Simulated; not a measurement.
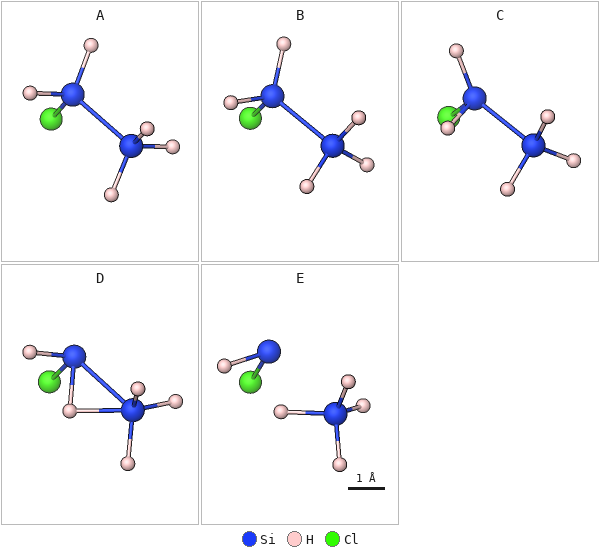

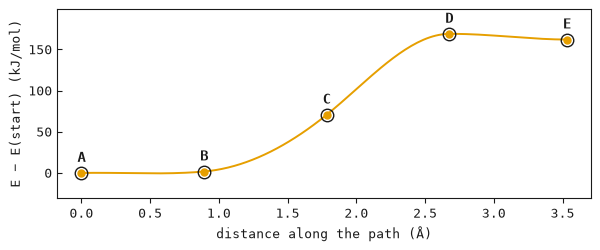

A search for the minimum-energy path of Si2H5Cl by the nudged elastic band. Images are numbered from 0 (start) to 4 (end). Frames A to E are images 0, 1, 2, 3, 4. Style: ball-and-stick. Shown from a free direction.

These are results of RKS PBE-D4/def2-SVPD, not measurements. Settings: 3 movable images; climbing image.

What happens along the path, and what is the barrier?

Answer. The highest point, image 3, lies 169.0 kJ/mol above the start and 6.9 kJ/mol above the end; the end is at +162.1 kJ/mol relative to the start. Forming: H–Si (3.20 → 1.55 Å). The band converged in 5 iterations. The largest component of the band force went from 2.9 to 0.096 eV/Å. The climbing image converged on the top of the path. The largest force component is 0.59 eV/Å at the start and 0.73 eV/Å at the end; unless such forces sit on atoms held in place, that end is no minimum, and the barrier measured from it can be far off.

Timing: the run behind this (8 atoms in its input) needed 72 s of wall time on 2 threads of Intel Xeon Platinum 8488C. Launch command: `dft run in.yaml --threads 2 --pin off --events-out ev --progress --plain --max-ram 4352MiB`. The host was shared with other jobs. The program was a development build.
